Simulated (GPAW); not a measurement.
**CdBr2 (1T monolayer): G0W0 on several meshes in GPAW**

Wanted: mesh dependence and cost of G0W0 for CdBr2 (1T monolayer).

Method: LDA and many-body steps on it, plane waves, in GPAW 26.7.0.

### 1. Starting point

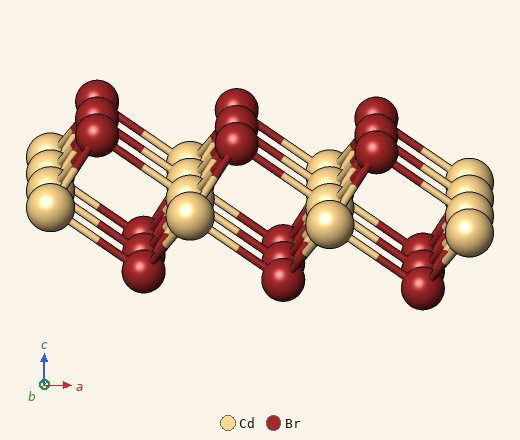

The starting structure, seen nearly edge on (cadmium orange, bromine red). 3×3×1 cells are drawn. Some periodic images of atoms are drawn too.

The cell holds 3 atoms: 1 Cd and 2 Br. Cell: a = 3.900 Å, b = 3.900 Å, c = 14.100 Å, α = 90.0°, β = 90.0°, γ = 120.0°. Vacuum lies along c.

Structure file:

```xyz
3
Lattice="3.9001 0.0000 0.0000 -1.9500 3.3776 0.0000 0.0000 0.0000 14.1000" Properties=species:S:1:pos:R:3
Cd    0.0000    0.0000    7.0500
Br    0.0000    2.2517    8.6019
Br    1.9500    1.1259    5.4981
```

The structure was relaxed with LDA. The runs that relaxed it are not among those shown.

### 2. Empty states on the mesh, 6×6×1 mesh, 311 bands

This step: GPAW 26.7.0; DFT, LDA, plane waves, PAW.

The sums over transitions need many empty states on a uniform mesh; this step solves for them.

run.py

```python
import json
import numpy as np
from gpaw.mpi import world
from gpaw import GPAW

calc = GPAW('gs.gpw').fixed_density(kpts={'size': (6, 6, 1), 'gamma': True},
    parallel={'domain': 1, 'band': 1},
    txt='nscf.txt')
calc.diagonalize_full_hamiltonian(nbands=311)
calc.write('full.gpw', mode='all')
res = {}
kpts = calc.get_ibz_k_points()
res['kpts'] = kpts
res['eigenvalues'] = [calc.get_eigenvalues(kpt=k) for k in range(len(kpts))]
res['n_electrons'] = calc.get_number_of_electrons()

if world.rank == 0:
    with open('result.json', 'w') as f:
        json.dump(res, f, default=lambda x: x.tolist())
```

On the command line:

```bash
$ mpirun -n 4 gpaw python run.py
```

Numbers of over 12 decimals in the logs are rounded to 6 here.

Output:

```text
Diagonalizing LCAO Hamiltonian
Converting LCAO to pw mode
convergence criteria:
- Maximum integral of absolute [eigenst]ate change: 4e-08 eV^2 / valence electron
maximum number of iterations: 100

SCF iterations
|iter     |     time |      energy | eigst |  dens |
|iter:   1|  |             | +0.52 |       |
|iter:   2|  |             | -0.48 |       |
|iter:   3|  |             | -0.77 |       |
[...]
|iter:  12|  |             | -6.87 |       |
|iter:  13|  |             | -7.28 |       |
|iter:  14|  |             | -7.58c|       |
SCF steps: 14
  __  _  _
 | _ |_)|_||  |
 |__||  | ||/\| - 26.7.0

Input parameters:
  mode=PW(ecut=450.000000),
  convergence={'density': 1e-06, 'bands': -3},
  gpts=array([20, 20, 70]),
  kpts=MonkhorstPack(size=(6, 6, 1), gamma=True),
  maxiter=100,
  nbands=20,
  occupations=Occupations(name='fermi-dirac', width=0.001, fixmagmom=False),
  parallel={'domain': 1, 'band': 1},
  xc=XC(name='LDA')
Matrix size: 4057x4057
# Writing to full.gpw (mode='all')
  [... matrices ...]

timing:  # [seconds]
  Total: 109.981  # ━━━━━━━━━━━━━━━━━━━━━━━━━━━━━━━━━━━━━━━━━━━━━━━━━━━━━━━━━
```

Wall time 1.9 min (4 MPI ranks of Arm Neoverse V1, shared host); peak memory 5.3 GiB; 7.7 min of CPU time.

This step gave:

```yaml
gap: 3.257 eV
k_of_the_valence_top: 0, 0, 0
k_of_the_conduction_bottom: 0, 0, 0
least_direct_gap: 3.257 eV
k_points_computed: 7
lowest_point_of_the_top_converged_band_above_the_valence_top: 79.5085 eV
```

On this mesh the gap is 3.257 eV.

### 3. 6×6×1

Now the one-shot GW correction: screening in the RPA, then the self-energy of the levels asked for.

This step: G0W0 on LDA, plane waves, PAW.

run.py

```python
import json
import numpy as np
from gpaw.mpi import world
from gpaw.response.g0w0 import G0W0

gw = G0W0('full.gpw',
    filename='gw',
    kpts=[0],
    bands=(11, 15),
    ecut=24,
    nbands=49,
    truncation='2D',
    integrate_gamma='sphere',
    q0_correction=True,
    frequencies={'type': 'nonlinear', 'domega0': 0.15, 'omega2': 15.0},
    eta=0.1,
    nblocksmax=True)
gw.calculate()
res = {mode: {k: v for k, v in r.items() if k != 'sigma_eskwn'}
       for mode, r in gw.all_results.items()}

if world.rank == 0:
    with open('result.json', 'w') as f:
        json.dump(res, f, default=lambda x: x.tolist())
```

On the command line:

```bash
$ mpirun -n 4 gpaw python run.py
```

Output:

```text
Using integrator: PointIntegrator
NonLinearFrequencyDescriptor(from 0.000 to 37.613 eV, 124 points)
Nonperiodic BCs:  [False False  True]
Using integrator: PointIntegrator
NonLinearFrequencyDescriptor(from 0.000 to 37.613 eV, 124 points)
Nonperiodic BCs:  [False False  True]
Applying analytical 2D correction to W:
    Evaluating Gamma point contribution to W on a 23x23x1 grid
  ___  _ _ _
 |   || | | |
 | | || | | |
 |__ ||_____|
 |___|

BZ k-points: Symmetries present (total): 12

  [... matrices ...]
36 k-points: 6 x 6 x 1 Monkhorst-Pack grid + [1/12,1/12,0.000000]
7 k-points in the irreducible part of the Brillouin zone
       k-points in crystal coordinates                weights
   0:     0.00000000    0.00000000    0.00000000          1/36
   1:     0.16666667    0.00000000    0.00000000          6/36
   2:     0.33333333   -0.16666667    0.00000000          6/36
   3:     0.33333333    0.00000000    0.00000000          6/36
   4:     0.33333333    0.33333333    0.00000000          2/36
   5:     0.50000000    0.33333333    0.00000000         12/36
   6:     0.50000000    0.50000000    0.00000000          3/36

Distributing spins, k-points and bands (1 x 1 x 4) over 1 process
Number of blocks: 4

Quasi particle states:
k-points (IBZ indices): [0]
Band range: (11, 15)
  [... matrices ...]
Computational parameters:
Plane wave cut-off: 24 eV
Number of bands: 49
Coulomb cutoff: 2D
Broadening: 0.1 eV

fxc modes: GW
Kernel: RPA
Using full-frequency real axis integration
Summing all q:

Calculating screened Coulomb potential
2D Coulomb truncation
NonLinearFrequencyDescriptor(from 0.000 to 37.613 eV, 124 points)
Removing empty qpoint cache files...

Calculating chi0 body with:
    Ground state adapter containing:
    Number of spins: 1
    Number of kpoints: 36
    Number of irreducible kpoints: 7
    Number of completely occupied states: 13
    Number of partially occupied states: 13
    Occupied states memory: 5.55419921875 M / cpu

    Linear response parametrization:
    q_c: [1.3877787807814457e-17, 1.3877787807814457e-17, 0.0]
    Number of frequency points: 124
    Planewave cutoff: 24.0
    Number of bands: 49
    Number of planewaves: 53
    Broadening (eta): 0.1
    comm.size: 4
    kncomm.size: 1
    blockcomm.size: 4

    Memory estimate of potentially large arrays:
        chi0_wGG: 1.328720 M / cpu
Integrating chi0 body.

Symmetries of q_c:
    Direct symmetries (Uq -> q): 12
    Indirect symmetries (TUq -> q): 0
In total 12 allowed symmetries.

  [... matrices ...]
7 groups of equivalent kpoints. 80.555556% reduction.

Integral kind: spectral function
Integrating chi0 head and wings.

Symmetries of q_c:
    Direct symmetries (Uq -> q): 12
    Indirect symmetries (TUq -> q): 0
In total 12 allowed symmetries.

  [... matrices ...]
7 groups of equivalent kpoints. 80.555556% reduction.

Integral kind: spectral function wings

Calculating chi0 body with:
    Ground state adapter containing:
    Number of spins: 1
    Number of kpoints: 36
    Number of irreducible kpoints: 7
    Number of completely occupied states: 13
    Number of partially occupied states: 13
[... the further q-points ...]

Results:
f:      Occupation numbers
eps:     KS-eigenvalues [eV]
vxc:     KS vxc [eV]
exx:     Exact exchange [eV]
sigma:   Self-energies [eV]
dsigma:  Self-energy derivatives
Z:       Renormalization factors
qp:      QP-energies [eV]

k-point 0 (0): (0.000, 0.000, 0.000)                GW
band       f     eps     vxc     exx   sigma  dsigma       Z      qp
                                                                   GW
  11   1.000  -3.209 -18.585 -21.787   2.423  -0.254   0.797  -3.831
  12   1.000  -3.209 -18.585 -21.787   2.423  -0.254   0.797  -3.831
  13   0.000   0.047 -13.752  -9.433  -1.856  -0.206   0.829   2.090
  14   0.000   1.891 -10.787  -6.202  -2.298  -0.183   0.845   3.823
```

Run time: 18 s. Hardware: 4 MPI ranks; peak memory 1.2 GiB; 71 s of CPU time.

Numbers from this step:

| Quantity | Value |
| --- | --- |
| G0W0 gap on the points computed | 5.921 eV |
| least direct G0W0 gap on the computed points | 5.921 eV |
| Z at the valence top | 0.7974 |
| Z at the conduction bottom | 0.8293 |
| starting gap on the mesh | 3.257 eV |
| k of the valence top | 0, 0, 0 |
| k of the conduction bottom | 0, 0, 0 |

The gap on the mesh goes from 3.26 eV to 5.92 eV, a correction of +2.66 eV.

### 4. Empty states on the mesh, 9×9×1 mesh, 59 bands

This step: DFT, LDA, plane waves, PAW.

run.py

```python
import json
import numpy as np
from gpaw.mpi import world
from gpaw import GPAW

calc = GPAW('gs.gpw').fixed_density(kpts={'size': (9, 9, 1), 'gamma': True},
    nbands=68,
    convergence={'bands': 59},
    txt='nscf.txt')
calc.write('full.gpw', mode='all')
res = {}
kpts = calc.get_ibz_k_points()
res['kpts'] = kpts
res['eigenvalues'] = [calc.get_eigenvalues(kpt=k) for k in range(len(kpts))]
res['n_electrons'] = calc.get_number_of_electrons()

if world.rank == 0:
    with open('result.json', 'w') as f:
        json.dump(res, f, default=lambda x: x.tolist())
```

On the command line:

```bash
$ mpirun -n 4 gpaw python run.py
```

Output:

```text
Diagonalizing LCAO Hamiltonian
Converting LCAO to pw mode
convergence criteria:
- Maximum integral of absolute [eigenst]ate change: 4e-08 eV^2 / valence electron
maximum number of iterations: 100

SCF iterations
|iter     |     time |      energy | eigst |  dens |
|iter:   1|  |             | +3.64 |       |
|iter:   2|  |             | +2.24 |       |
|iter:   3|  |             | +1.11 |       |
[...]
|iter:  11|  |             | -6.76 |       |
|iter:  12|  |             | -7.23 |       |
|iter:  13|  |             | -7.73c|       |
SCF steps: 13
  __  _  _
 | _ |_)|_||  |
 |__||  | ||/\| - 26.7.0

Input parameters:
  mode=PW(ecut=450.000000),
  convergence={'bands': 59},
  gpts=array([20, 20, 70]),
  kpts=MonkhorstPack(size=(9, 9, 1), gamma=True),
  maxiter=100,
  nbands=68,
  occupations=Occupations(name='fermi-dirac', width=0.001, fixmagmom=False),
  parallel={},
  xc=XC(name='LDA')
# Writing to full.gpw (mode='all')
  [... matrices ...]

timing:  # [seconds]
  Total: 0.043  # ━━━━━━━━━━━━━━━━━━━━━━━━━━━━━━━━━━━━━━━━━━━━━━━━━━━━━━━━━━━
```

Elapsed: 17 s, on 4 MPI ranks; peak memory 0.86 GiB.

Numbers from this step:

```yaml
gap: 3.257 eV
k_of_the_valence_top: 0, 0, 0
k_of_the_conduction_bottom: 0, 0, 0
least_direct_gap: 3.257 eV
k_points_computed: 12
lowest_point_of_the_top_converged_band_above_the_valence_top: 24.69 eV
```

On this mesh the gap is 3.257 eV.

### 5. 9×9×1

This step: G0W0 on LDA, plane waves, PAW.

run.py

```python
import json
import numpy as np
from gpaw.mpi import world
from gpaw.response.g0w0 import G0W0

gw = G0W0('full.gpw',
    filename='gw',
    kpts=[0],
    bands=(11, 15),
    ecut=24,
    nbands=49,
    truncation='2D',
    integrate_gamma='sphere',
    q0_correction=True,
    frequencies={'type': 'nonlinear', 'domega0': 0.15, 'omega2': 15.0},
    eta=0.1,
    nblocksmax=True)
gw.calculate()
res = {mode: {k: v for k, v in r.items() if k != 'sigma_eskwn'}
       for mode, r in gw.all_results.items()}

if world.rank == 0:
    with open('result.json', 'w') as f:
        json.dump(res, f, default=lambda x: x.tolist())
```

On the command line:

```bash
$ mpirun -n 4 gpaw python run.py
```

Output:

```text
Using integrator: PointIntegrator
NonLinearFrequencyDescriptor(from 0.000 to 37.613 eV, 124 points)
Nonperiodic BCs:  [False False  True]
Using integrator: PointIntegrator
NonLinearFrequencyDescriptor(from 0.000 to 37.613 eV, 124 points)
Nonperiodic BCs:  [False False  True]
Applying analytical 2D correction to W:
    Evaluating Gamma point contribution to W on a 15x15x1 grid
  ___  _ _ _
 |   || | | |
 | | || | | |
 |__ ||_____|
 |___|

BZ k-points: Symmetries present (total): 12

  [... matrices ...]
81 k-points: 9 x 9 x 1 Monkhorst-Pack grid
12 k-points in the irreducible part of the Brillouin zone
       k-points in crystal coordinates                weights
   0:     0.00000000    0.00000000    0.00000000          1/81
   1:     0.11111111    0.00000000    0.00000000          6/81
   2:     0.22222222   -0.11111111    0.00000000          6/81
[...]
9:     0.44444444    0.00000000    0.00000000          6/81
          ...
  11:     0.44444444    0.44444444    0.00000000          6/81

Distributing spins, k-points and bands (1 x 1 x 4) over 1 process
Number of blocks: 4

Quasi particle states:
k-points (IBZ indices): [0]
Band range: (11, 15)
  [... matrices ...]
Computational parameters:
Plane wave cut-off: 24 eV
Number of bands: 49
Coulomb cutoff: 2D
Broadening: 0.1 eV

fxc modes: GW
Kernel: RPA
Using full-frequency real axis integration
Summing all q:

Calculating screened Coulomb potential
2D Coulomb truncation
NonLinearFrequencyDescriptor(from 0.000 to 37.613 eV, 124 points)
Removing empty qpoint cache files...

Calculating chi0 body with:
    Ground state adapter containing:
    Number of spins: 1
    Number of kpoints: 81
    Number of irreducible kpoints: 12
    Number of completely occupied states: 13
    Number of partially occupied states: 13
    Occupied states memory: 5.55419921875 M / cpu

    Linear response parametrization:
    q_c: [0.0, 0.0, 0.0]
    Number of frequency points: 124
    Planewave cutoff: 24.0
    Number of bands: 49
    Number of planewaves: 53
    Broadening (eta): 0.1
    comm.size: 4
    kncomm.size: 1
    blockcomm.size: 4

    Memory estimate of potentially large arrays:
        chi0_wGG: 1.328720 M / cpu
Integrating chi0 body.

Symmetries of q_c:
    Direct symmetries (Uq -> q): 12
    Indirect symmetries (TUq -> q): 0
In total 12 allowed symmetries.

  [... matrices ...]
12 groups of equivalent kpoints. 85.185185% reduction.

Integral kind: spectral function
Integrating chi0 head and wings.

Symmetries of q_c:
    Direct symmetries (Uq -> q): 12
    Indirect symmetries (TUq -> q): 0
In total 12 allowed symmetries.

  [... matrices ...]
12 groups of equivalent kpoints. 85.185185% reduction.

Integral kind: spectral function wings

Calculating chi0 body with:
    Ground state adapter containing:
    Number of spins: 1
    Number of kpoints: 81
    Number of irreducible kpoints: 12
    Number of completely occupied states: 13
    Number of partially occupied states: 13
    Occupied states memory: 5.55419921875 M / cpu

[... the further q-points ...]

Results:
f:      Occupation numbers
eps:     KS-eigenvalues [eV]
vxc:     KS vxc [eV]
exx:     Exact exchange [eV]
sigma:   Self-energies [eV]
dsigma:  Self-energy derivatives
Z:       Renormalization factors
qp:      QP-energies [eV]

k-point 0 (0): (0.000, 0.000, 0.000)                GW
band       f     eps     vxc     exx   sigma  dsigma       Z      qp
                                                                   GW
  11   1.000  -3.209 -18.585 -21.780   2.424  -0.256   0.796  -3.824
  12   1.000  -3.209 -18.585 -21.780   2.424  -0.256   0.796  -3.824
  13   0.000   0.047 -13.752  -9.443  -1.858  -0.192   0.839   2.104
  14   0.000   1.891 -10.787  -6.210  -2.299  -0.188   0.842   3.807
```

The job ended after 51 s (4 MPI ranks; peak memory 1.9 GiB).

Numbers from this step:

| Property | Result |
| --- | --- |
| G0W0 gap on the points computed | 5.928 eV |
| least direct G0W0 gap on the computed points | 5.928 eV |
| Z at the valence top | 0.7964 |
| Z at the conduction bottom | 0.8391 |
| starting gap on the mesh | 3.257 eV |
| k of the valence top | 0, 0, 0 |
| k of the conduction bottom | 0, 0, 0 |

Against G0W0 in GPAW (6×6×1 mesh, 49 bands, screening to 24 eV, full frequency, Hilbert transform), the gap moves by +0.007 eV.

### 6. Side by side

Times are wall times on 4 MPI ranks of Arm Neoverse V1, shared host, good to a factor of about two.

```csv
run,mesh,bands,screening cutoff (eV),DFT gap (eV),gap on the mesh (eV),direct (eV),time
6×6×1,6×6×1,49,24,3.257,5.921,5.921,18 s
9×9×1,9×9×1,49,24,3.257,5.928,5.928,51 s
```

### 7. What came out

```json
{
  "6×6×1": "5.921 eV",
  "9×9×1": "5.928 eV",
  "known limits": "not at the basis limit; no spin-orbit coupling"
}
```

**Reading.** 9×9×1: +0.007 eV against 6×6×1. Bands and cutoff are finite, so the gap is not at the basis limit. The miss can reach some tenths of an eV and take either sign; the mesh is an error of its own. These stock PAW sets were not made for GW; the filled d or f shell of Br lies in the frozen core, which bears on start and correction. In the G0W0 runs levels were corrected at 1 k point alone, so a gap called «on the mesh» is the least over those, and an edge elsewhere would be missed. Mesh or cutoff lie under what a gap needs, so these runs test behaviour and cost; their gaps are not to be quoted. The many-body steps are scalar-relativistic: spin-orbit coupling is not in them.

[Paths, hosts, dates, memory and timing lines, banners, echoed tables and standing remarks are left out of the program output.]

[Logs are printed without paths, hosts, clocks, repeated set-up lines and the standing remarks that a program may print on its own settings, such as how far it seeks lower states.]

[Runs of the session that timed out or met a known fault of the program may be left out.]

[Hosts, paths, dates, database ids (printed as entryN), source tags and the programs' standing remarks are cut or masked in the printed files.]
